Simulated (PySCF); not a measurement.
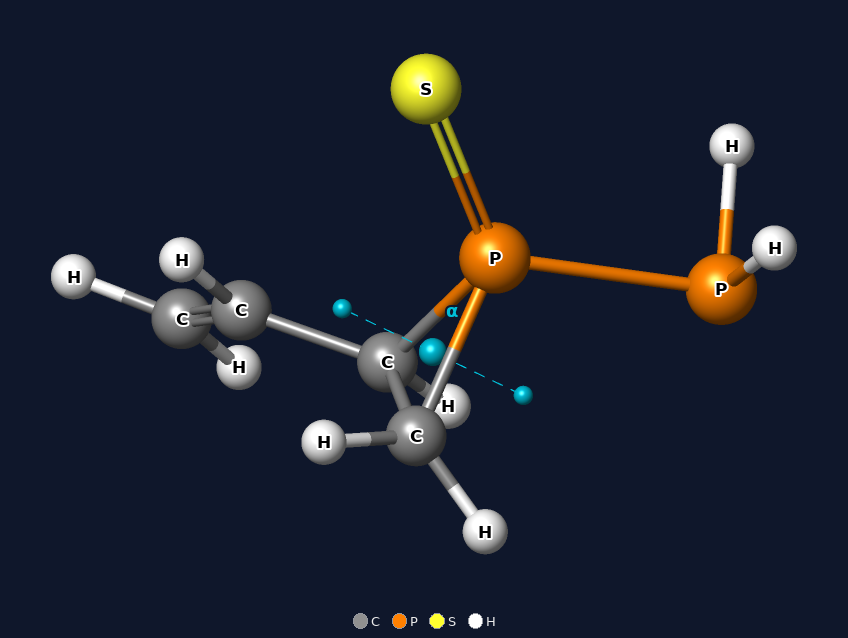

The small points mark where nucleus-independent chemical shifts (NICS) were computed: at the centre of each lettered ring and 1 Å above and below it. Computed geometry: PBE0-D3(BJ)/def2-SVP optimisation. No frequency run is at hand to confirm it as a minimum. Properties computed with GIAO WP04/pcSseg-1 NMR shielding, non-relativistic, gas phase (PySCF 2.14.0).

Give NICS(0), NICS(1) and the out-of-plane component NICS(1)zz for each ring (means of the two sides).

| ring | members | NICS(0) | NICS(1) | NICS(1)zz |
| --- | --- | --- | --- | --- |
| α | C2P | −25.8 | −6.3 | −13.8 |

Values in ppm.

Timing: the WP04/pcSseg-1 NMR shielding run behind this (15 atoms in its input) took 38 s of wall time on one thread of Intel Xeon Platinum 8488C, with a peak memory of 0.86 GiB. The host was shared with other jobs, which can slow a run.
